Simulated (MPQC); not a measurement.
**Li2H2 ((LiH)2 ring): levels of theory compared**

Aim: a comparison of 6 runs (HF/STO-3G, HF/def2-SVP, HF/pcseg-1, PBE0/def2-SVP, B3LYP/6-31G*, MP2/pcseg-2) of Li2H2 ((LiH)2 ring). 

Program for the calculation: MPQC 2.3.1.

7 further runs of the same task are left out: 3 that didn't finish, 4 set aside as unsound or not needed.

### Step 1. The molecule

Li2H2 has 4 atoms, charge 0, and is taken as a singlet. The shape comes from GFN2-xTB, which is rough for such elements, and wasn't checked as a minimum.

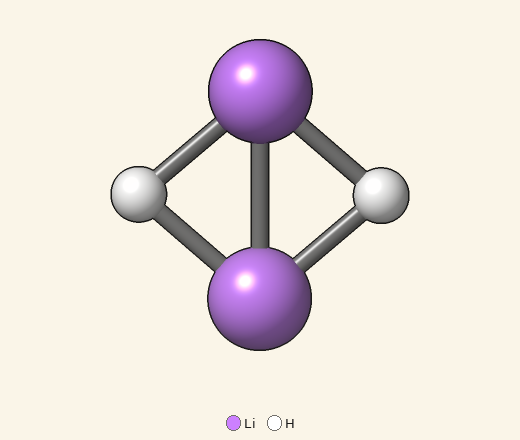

The structure, seen from a chosen angle (lithium purple, hydrogen white).

### Step 2. Energy and forces at HF/STO-3G (run 1)

run.in reads:

```
% emacs should use -*- KeyVal -*- mode
molecule<Molecule>: (
  symmetry = c1
  unit = angstrom
  { atoms geometry } = {
    Li [ 0.748450     0.467780    -0.657020 ]
    H  [ -0.711410     1.057560    -0.059410 ]
    Li [ -0.748660    -0.467860     0.656490 ]
    H  [ 0.711620    -1.057470     0.059940 ]
  }
)
basis<GaussianBasisSet>: (
  name = "STO-3G"
  molecule = $:molecule
  basisdir = "."
  puream = yes
)
mpqc: (
  checkpoint = no
  savestate = no
  restart = no
  do_energy = yes
  do_gradient = yes
  optimize = no
  mole<CLHF>: (
    molecule = $:molecule
    basis = $:basis
    total_charge = 0
    memory = 1000000000
    print_evals = yes
    print_npa = yes
    maxiter = 120
    value_accuracy = 1e-08
    guess_wavefunction<CLHF>: (
      molecule = $:molecule
      total_charge = 0
      memory = 1000000000
      value_accuracy = 1e-3
      basis<GaussianBasisSet>: (
        name = "STO-3G"
        molecule = $:molecule
      )
    )
  )
)
```

The basis set STO-3G is read from a file made from the Basis Set Exchange's data (not shown).

The run is started by

```console
$ mpqc run.in > run.out
```

Log:

```text
MPQC: Massively Parallel Quantum Chemistry
[...]
      CLSCF::init: total charge = 0
[...]
      nbasis = 12
[...]
      iter     1 energy =  -15.6375724670 delta = 3.32073e-01
[...]
  LUMO is     5   A =   0.108929
  total scf energy =  -15.7966945170
[...]
Value of the MolecularEnergy:  -15.7966945170
  Gradient of the MolecularEnergy:
      1   -0.0021632436
      2   -0.0012496592
      3    0.0018337768
      4    0.0013618207
      5   -0.0019258165
      6    0.0000870837
      7    0.0021534452
      8    0.0012627540
      9   -0.0018691272
     10   -0.0013520223
     11    0.0019127217
     12   -0.0000517333
[...]
      symmetry = c1
[...]
```

Run time: 0.1 s. Hardware: 1 thread of Arm Neoverse V2, shared host.

### Step 3. Energy and gradient at HF/def2-SVP (run 2)

job.in reads:

```
molecule<Molecule>: (
  symmetry = c1
  unit = bohr
  { atoms geometry } = {
    Li [ 1.41436552   0.88397609  -1.24158786 ]
    H  [ -1.34437006   1.99849876  -0.11226863 ]
    Li [ -1.41476236  -0.88412726   1.24058630 ]
    H  [ 1.34476690  -1.99832869   0.11327018 ]
  }
)
basis<GaussianBasisSet>: (
  name = "def2-SVP"
  molecule = $:molecule
  basisdir = "."
  puream = yes
)
mpqc: (
  checkpoint = no
  savestate = no
  restart = no
  do_energy = yes
  do_gradient = yes
  optimize = no
  mole<CLHF>: (
    molecule = $:molecule
    basis = $:basis
    total_charge = 0
    memory = 1000000000
    print_evals = yes
    print_npa = yes
    maxiter = 120
    value_accuracy = 1e-08
    guess_wavefunction<CLHF>: (
      molecule = $:molecule
      total_charge = 0
      memory = 1000000000
      value_accuracy = 1e-3
      basis<GaussianBasisSet>: (
        name = "MINI (Huzinaga)"
        molecule = $:molecule
      )
    )
  )
)
```

The basis set def2-SVP is read from a file made from the Basis Set Exchange's data (not shown).

The run is started by

```console
$ mpqc job.in > job.out
```

Log:

```text
MPQC: Massively Parallel Quantum Chemistry
[...]
      CLSCF::init: total charge = 0
[...]
      nbasis = 6
[...]
      iter     1 energy =  -15.8023814030 delta = 7.88963e-01
[...]
  LUMO is     5   A =   0.025957
  total scf energy =  -16.0300755912
[...]
Value of the MolecularEnergy:  -16.0300755912
  Gradient of the MolecularEnergy:
      1   -0.0068839995
      2   -0.0041736391
      3    0.0059665712
      4    0.0051641332
      5   -0.0075511545
      6    0.0003911941
      7    0.0068806774
      8    0.0041857793
      9   -0.0059994058
     10   -0.0051608110
     11    0.0075390143
     12   -0.0003583595
[...]
      symmetry = c1
[...]
```

Wall time 0.22 s (1 thread of Arm Neoverse V2, shared host).

Runs 3 to 5 aren't shown in full; the table further down has their settings and results.

### Step 4. Energy and gradient at MP2/pcseg-2 (run 6)

input.in reads:

```
% H2Li2
molecule<Molecule>: (
    symmetry = c1
    unit = angstrom
    { atoms geometry } = {
        Li [ 0.748450     0.467780    -0.657020 ]
        H  [ -0.711410     1.057560    -0.059410 ]
        Li [ -0.748660    -0.467860     0.656490 ]
        H  [ 0.711620    -1.057470     0.059940 ]
    }
)
basis<GaussianBasisSet>: (
    name = "pcseg-2"
    molecule = $:molecule
    basisdir = "."
    puream = yes
)
mpqc: (
    checkpoint = no
    savestate = no
    restart = no
    do_energy = yes
    do_gradient = yes
    optimize = no
    mole<MBPT2>: (
        molecule = $:molecule
        basis = $:basis
        memory = 1000000000
        method = mp
        nfzc = 0
        reference<CLHF>: (
            molecule = $:molecule
            basis = $:basis
            total_charge = 0
            memory = 1000000000
            print_evals = yes
            maxiter = 120
            value_accuracy = 1e-08
            guess_wavefunction<CLHF>: (
                molecule = $:molecule
                total_charge = 0
                memory = 1000000000
                value_accuracy = 1e-3
                basis<GaussianBasisSet>: (
                    name = "STO-3G"
                    molecule = $:molecule
                )
            )
        )
    )
)
```

The basis set pcseg-2 is read from a file made from the Basis Set Exchange's data (not shown).

The run is started by

```console
$ mpqc input.in > input.out
```

Log:

```text
MPQC: Massively Parallel Quantum Chemistry
[...]
      CLSCF::init: total charge = 0
[...]
      nbasis = 12
[...]
      iter     1 energy =  -15.6375724670 delta = 3.32073e-01
[...]
  LUMO is     5   A =   0.030733
  total scf energy =  -16.0435752648
[...]
  MP2 correlation energy [au]:         -0.079834980585
  MP2 energy [au]:                    -16.123410245430
[...]
Value of the MolecularEnergy:  -16.1234102454
  Gradient of the MolecularEnergy:
      1   -0.0035465348
      2   -0.0020993666
      3    0.0030435294
      4    0.0038309830
      5   -0.0055799219
      6    0.0002841495
      7    0.0035420713
      8    0.0021101044
      9   -0.0030752856
     10   -0.0038265195
     11    0.0055691841
     12   -0.0002523933
[...]
        symmetry = c1
[...]
```

Run time: 5.7 s. Hardware: 1 thread of Arm Neoverse V2, shared host; peak memory 0.24 GiB.

### Step 5. All runs side by side

```csv
run,level,starting guess,integration grid,energy (Eh),HOMO energy (eV),LUMO energy (eV),HOMO–LUMO gap (eV),wall time
1,HF/STO-3G,STO-3G,–,-15.796695,-8.29,2.96,11.26,0.1 s
2,HF/def2-SVP,MINI (Huzinaga),–,-16.030076,-8.67,0.71,9.37,0.22 s
3,HF/pcseg-1,STO-2G,–,-16.029325,-8.67,0.96,9.63,0.2 s
4,PBE0/def2-SVP,STO-3G,xfine,-16.165422,-5.77,-0.35,5.42,5.1 s
5,B3LYP/6-31G* (spherical functions),STO-2G,xfine,-16.235502,-5.69,-0.53,5.16,5.7 s
6,MP2/pcseg-2,STO-3G,–,-16.123410,-8.73,0.84,9.57,5.7 s
```

### Step 6. Outcome

| quantity | value |
| --- | --- |
| run 6: total energy | -16.12341 Eh |
| run 6: HOMO energy (Hartree–Fock orbitals) | -8.73 eV |
| run 6: LUMO energy (Hartree–Fock orbitals) | 0.84 eV |
| run 6: HOMO–LUMO gap (Hartree–Fock orbitals) | 9.57 eV |
| run 6: correlation energy | -79.8 mEh |
| run 6: largest force on an atom | 0.348 eV/Å |

What this shows: Over runs 1, 2, 3, 4, 5 the HOMO–LUMO gap runs from 5.16 eV (B3LYP/6-31G*) to 11.26 eV (HF/STO-3G). The two ends differ in method and basis. Totals of different functionals can't be ranked against each other. In run 1 the basis is minimal, so the values are rough. All runs together took 17 s, the longest 5.7 s.
